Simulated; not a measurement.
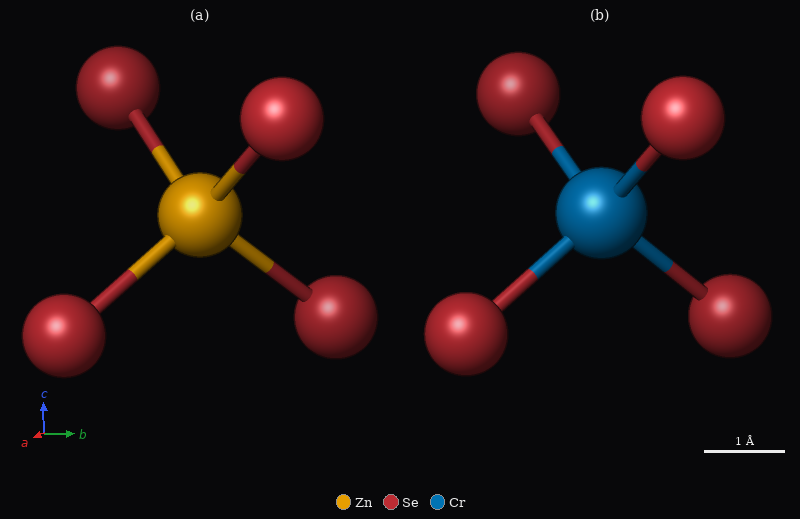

Left: perfect ZnSe. Right: the same region with one point defect, after relaxing the atoms in a supercell of 64 sites. Style: ball-and-stick. Shown: the atoms within 3.3 Å of one point, slightly off an axis.

All numbers below come from DFT, PBEsol, PAW, plane waves. Set-up: plane-wave cutoff 420 eV; k-point mesh 1 × 1 × 1; mesh shifted by (0.25, 0.25, 0.25); collinear spin. Fermi-Dirac smearing of 0.01 eV. A uniform background neutralises the charged cell. The axes drawn are those of the host's conventional cell.

Q: Which defect is it?

A: A zinc atom is replaced by chromium.

The charge state of the cell is +1.

Q: How does the lattice respond?

A: In the host the Zn atom has 4 Se at 2.44 Å; the Cr atom ends with 4 Se at 2.40 to 2.42 Å. Of the host's atoms, a selenium atom moves furthest from its site, by 0.07 Å. The Cr atom itself moves 0.05 Å from where it was put. The cell's net moment is 3.00 μB.

Limits of the set-up: the cell is charged, on a uniform background, and energies carry no finite-size correction.

The PBEsol relaxation behind this (64 atoms in its input) took 11 s of wall time on one NVIDIA GB200 GPU, with 8 threads of Arm Neoverse V2. The machine was shared with other jobs. The program was a development build.
